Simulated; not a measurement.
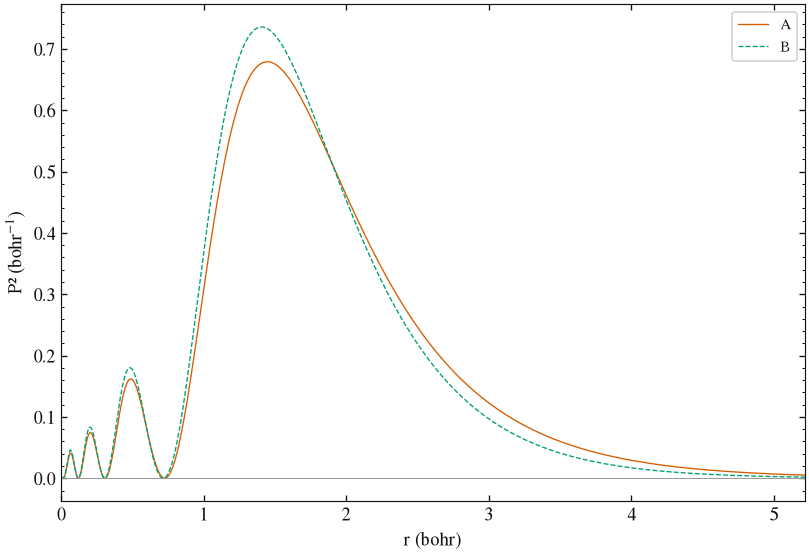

Two nuclei with the same 112 electrons, [Rn] 5f14 6d10 7s2, were computed: Z = 111.8 with 112 electrons; Z = 112.5 with 112 electrons. The calculation used the in-house radial solver at this level: Dirac Kohn-Sham, LDA (Slater exchange, Perdew-Wang correlation), spin-unpolarised, spherical densities, finite nucleus.

The plot shows P² of the 6d5/2 orbital in both runs (large components where relativistic).

> Assign A and B.

A is Z = 111.8 with 112 electrons (⟨r⟩ = 1.86 bohr, eigenvalue −5.22 eV); B is Z = 112.5 with 112 electrons (⟨r⟩ = 1.75 bohr, eigenvalue −12.6 eV). The larger nuclear charge pulls the orbital in.

Run times: of two timed runs behind this, the shorter took 0.18 s of wall time and the longer 0.2 s, on one thread (processor not recorded).
